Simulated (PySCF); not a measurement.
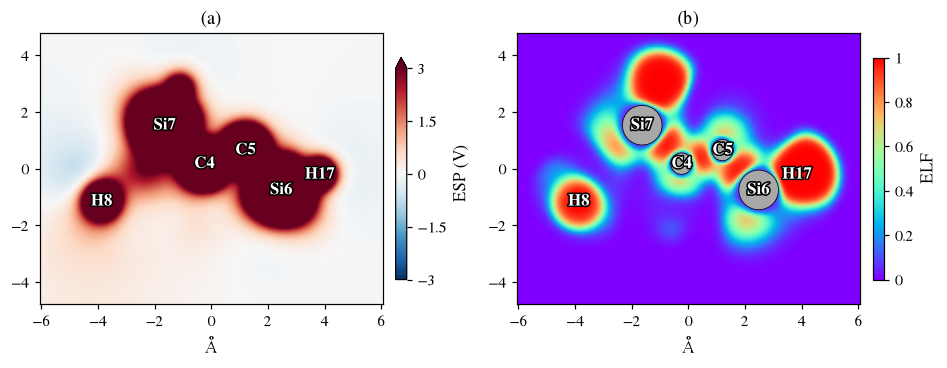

Figure 1: C$_{3}$H$_{13}$NSi$_{3}$. (a) molecular electrostatic potential; (b) electron localisation function on the plane of atoms C5, C4 and Si7. Grey discs cover the atomic cores in the ELF map.

Geometry: GFN2-xTB.

Level of theory: PBE0/pcSseg-1, SCF density, gas phase, non-relativistic in PySCF.

Input file:

```
{"job": {"kind": "nmr", "xc": "PBE0", "basis": "pcSseg-1"}, "charge": 0, "multiplicity": 1}
N      3.135744     0.916460     1.261501
Si     2.254180    -0.054911     0.134048
C      0.554607     0.562296    -0.556013
C     -0.427810    -0.228353     0.343808
C     -1.659662    -0.741910    -0.393433
Si    -2.734179     0.634180    -1.147665
Si     0.771203    -1.554274     1.096037
H      2.698356     1.180333     2.129587
H      3.691424     1.683759     0.917801
H      3.245751    -0.289671    -0.922815
H      0.358711     1.634931    -0.536962
H      0.430063     0.247194    -1.593245
H     -0.772121     0.435665     1.145329
H     -1.344115    -1.435925    -1.177072
H     -2.268289    -1.326348     0.302615
H     -2.065658     1.275117    -2.282293
H     -3.998956     0.060454    -1.616434
H     -3.011543     1.645905    -0.123582
H      0.581225    -2.874229     0.479328
H      0.555919    -1.759993     2.536423
```

Run with:

```sh
OMP_NUM_THREADS=1 python probes_run.py task.json out
```

What do the fields say about this system?

Atoms in the plane: C, Si and H. C–C (1.52 Å): the ELF peaks at about 0.95 between the atoms, as expected for a shared electron pair. C–Si (1.90 Å): the ELF peaks at about 0.95 between the atoms; localised, covalent bonding. Si–H (1.47 Å): the ELF climbs to about 1 towards the hydrogen, as it does in any bond to H. Outside the dense part of the molecule the potential is most negative (−0.7 V) near N1, which lies off the plane.

Timing: the PBE0/pcSseg-1 NMR shielding run behind this (20 atoms in its input) took 2.8 min of wall time on one thread of Intel Xeon at 2.5 GHz, with a peak memory of 0.91 GiB. The host was shared, so the time is rough.
